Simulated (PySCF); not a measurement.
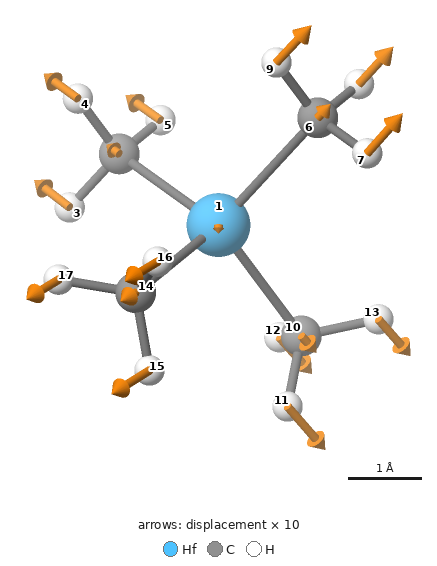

A relaxation of C₄H₁₂Hf. The starting structure is drawn; orange arrows show the displacements, 10 times their true length. The two geometries are superimposed by the best rigid fit.

The picture is a ball-and-stick view, seen from a free direction.

Level of theory: PySCF, RKS PBE0, Hf def2-SVP with ECP60, C def2-SVP, H def2-SVP; non-relativistic Hamiltonian with scalar-relativistic core potentials; density fitting.

The input:
```
mol = gto.M(atom='''
Hf    -0.00000    -0.00000     0.00000
C      1.26150     1.26150     1.26150
H      1.89080     1.89080     0.63220
H      0.63220     1.89080     1.89080
H      1.89080     0.63220     1.89080
C     -1.26150    -1.26150     1.26150
H     -1.89080    -1.89080     0.63220
H     -0.63220    -1.89080     1.89080
H     -1.89080    -0.63220     1.89080
C      1.26150    -1.26150    -1.26150
H      1.05170    -1.05170    -2.31040
H      2.31040    -1.05170    -1.05170
H      1.05170    -2.31040    -1.05170
C     -1.26150     1.26150    -1.26150
H     -1.05170     1.05170    -2.31040
H     -2.31040     1.05170    -1.05170
H     -1.05170     2.31040    -1.05170''',
    basis={'Hf': 'def2-SVP', 'C': 'def2-SVP', 'H': 'def2-SVP'},
    ecp={'Hf': 'def2-SVP'},
    charge=0, spin=0)
mf = dft.RKS(mol, xc='PBE0')
mf.grids.atom_grid = (50, 194)  # f atoms: at least (60, 302), unpruned
mf = mf.density_fit()  # Hf def2-universal-JKFIT, C def2-universal-JKFIT, H def2-universal-JKFIT
mf.conv_tol = 1e-08; mf.max_cycle = 55
mf.kernel(dm0)
# quasi-Newton relaxation in Cartesian coordinates to a largest gradient under 0.00045 Eh/bohr, steps kept in the point group
```

Command:
```bash
OMP_NUM_THREADS=4 python run.py
```

Q: Atoms of which element are displaced furthest, and by how much?

A: Hydrogen: up to 0.095 Å, against 0.038 Å for carbon.

Q: Describe the change and its energy.

A: The largest moves after the best rigid fit, 0.095 Å, are those of H11 and H15. Largest moves by element: H 0.095 Å, C 0.038 Å, Hf 0.012 Å. Some distances before and after: Hf1–C10 2.185 → 2.216 Å, C10–H11 1.090 → 1.106 Å. Among the angles between lasting bonds that change: Hf1–C14–H15 109.5° → 112.0°, H15–C14–H16 109.5° → 107.1°. The energy falls by 3.18 kcal/mol in 5 geometry steps. Largest force component: 0.54 eV/Å at the start, 0.0047 eV/Å at the end.

Run time: the PySCF run behind this (17 atoms in its input) took 2.3 min of wall time on 4 threads of Intel Xeon at 2.5 GHz (Skylake/Cascade Lake). The host was shared with other jobs.
